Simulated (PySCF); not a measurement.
# C3H8S (SMILES CC(C)S): what the fields show

Input file:

```
{"job": {"kind": "nmr", "xc": "PBE0", "basis": "pcSseg-1"}, "charge": 0, "multiplicity": 1}
C      0.594723     1.143034    -0.338006
C      0.129514    -0.006447     0.539788
C     -1.185008    -0.602982     0.066428
S      1.425781    -1.308098     0.628990
H     -0.133327     1.951591    -0.307323
H      0.702844     0.814902    -1.370626
H      1.553046     1.525189     0.005581
H      0.039602     0.325235     1.577248
H     -1.097398    -0.952511    -0.961110
H     -1.473348    -1.442830     0.694117
H     -1.970212     0.149491     0.109615
H      1.414981    -1.597260    -0.670728
```

Run with:

```sh
OMP_NUM_THREADS=1 python probes_run.py task.json out
```

Geometry: GFN2-xTB.

Level of theory: PBE0/pcSseg-1, SCF density, gas phase, non-relativistic in PySCF 2.14.0.

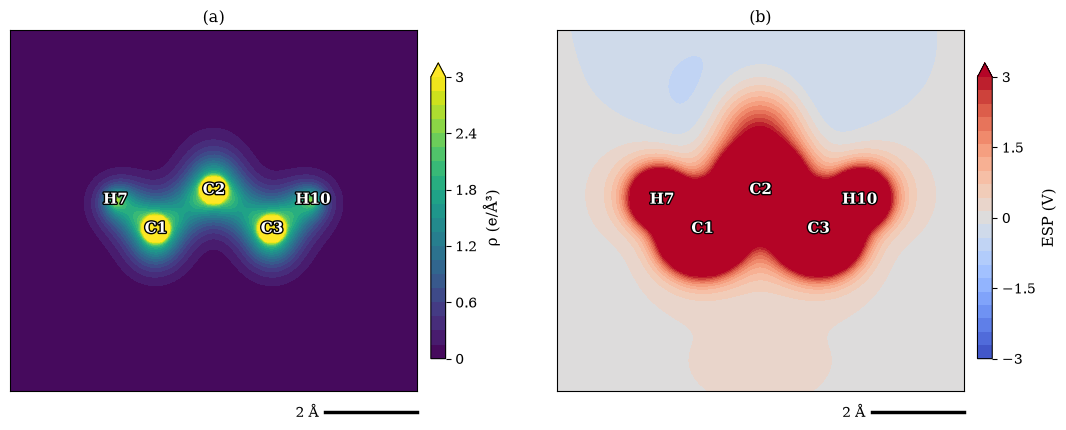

Figure 1. (a) total electron density; (b) electrostatic potential on the plane of atoms C2, C1 and H7.

### Describe what can be read from this map.

The plane passes through C and H nuclei.
C–C (1.52 Å): the density is about 1.7 e/Å³ at the midpoint.
C–H (1.09 Å): ρ is about 2 e/Å³ halfway.
In this plane, outside the dense part of the molecule, the potential is most negative (−0.5 V) near S4, which lies off the plane.

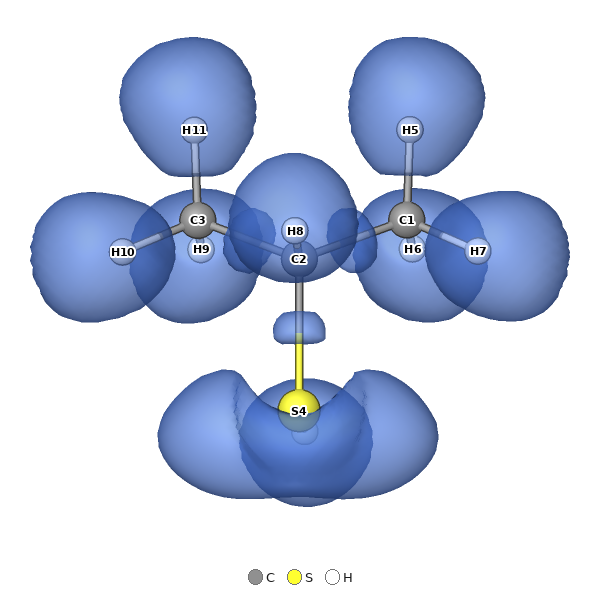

Figure 2. Isosurface of the electron localisation function at 0.85 (blue), seen across its widest extent. Core shells and regions of very low density are left out.

### Describe the localisation domains.

At this value the surface marks out two regions between bonded C–C atoms (shared pairs), one region between bonded C–S atoms (shared pairs), eight regions around hydrogen nuclei and one region wrapped around S (its lone pairs, merged into a ring or cap). Profiles from the grid: C–C (1.52 Å): the ELF peaks at about 0.95 between the atoms (localised, covalent bonding). C–S (1.84 Å): the ELF peaks at about 0.90 between the atoms, as expected for localised, covalent bonding.

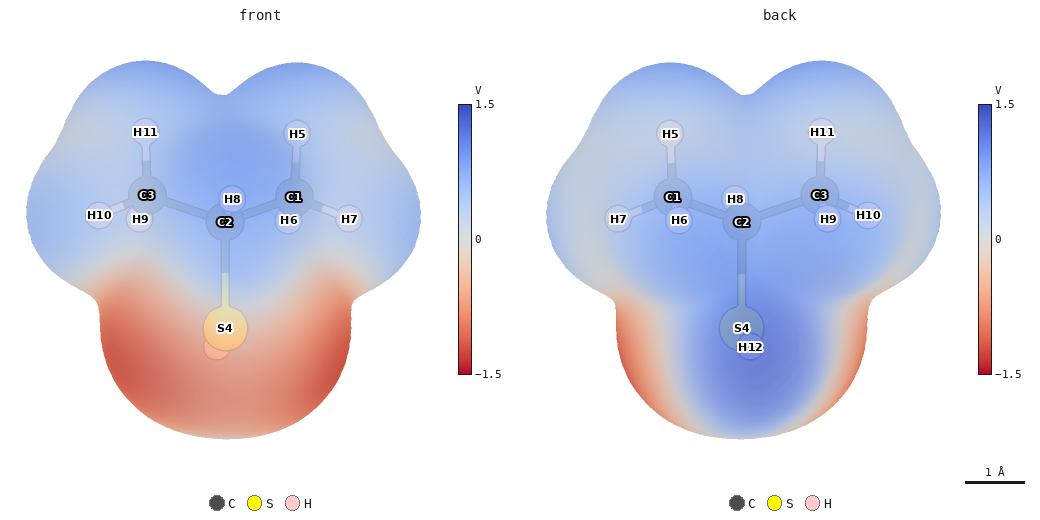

Figure 3. The electrostatic potential painted on the density surface at 0.002 e/bohr³, seen from the front and from behind; the colour scale runs from red (negative) to blue (positive).

### Where is the surface potential most negative and most positive?

The most negative region (about −1.2 V) lies over S4, the most positive (about +1.1 V) over H12.

### What dipole moment does the calculation give?

Its dipole moment is 1.84 D.

Cost: the PBE0/pcSseg-1 NMR shielding run behind this (12 atoms in its input) needed 18 s (wall time) on one thread of Arm Neoverse N1, with a peak memory of 0.54 GiB. The host was shared with other jobs.
